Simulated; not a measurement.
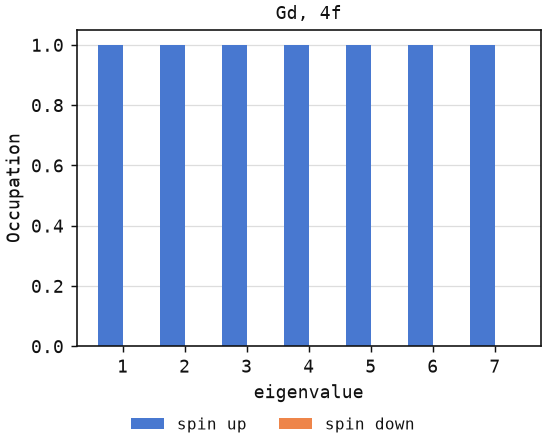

Eigenvalues of the local occupation matrix of the f shell (Löwdin-orthogonalised atomic projectors).

System: GdCd, space group Pm-3m (No. 221), 2 atoms in the cell, CsCl type.

```yaml
crystal:
  lattice:
    - [3.73136, 0.00000, 0.00000]
    - [0.00000, 3.73136, 0.00000]
    - [0.00000, 0.00000, 3.73136]
  atoms:
    - { symbol: Gd, position: [0.00000, 0.00000, 0.00000] }
    - { symbol: Cd, position: [0.50000, 0.50000, 0.50000] }
```

Level of theory: DFT PBE+U, scalar-relativistic, plane waves, PAW, Ueff = 6 eV on Gd f, spin-polarised, 8×8×8 k mesh, 420 eV cutoff, Gaussian smearing of 0.05 eV.

Question: What configuration do these occupations show?

Answer: Counting eigenvalues over 0.6 as filled, Gd has 7 filled f states (f⁷), 7 up and 0 down; the eigenvalues sum to 7.0.

The structure was built from a prototype or by substitution, so it need not be a known phase. Spin-orbit coupling is left out, which matters for Gd. Open shells can settle in several states, and this one need not be the lowest.

Timing: the PBE+U single point behind this (2 atoms in its input) needed 5.4 s of wall time on 2 threads of Arm Neoverse V2, with a peak memory of 0.42 GiB. Command: `dft run input.yaml --threads 2 --pin off --max-ram 2662MiB --backend cpu --events-out ev --progress --plain --runs-dir out`. The host was shared, and the program was a development build.
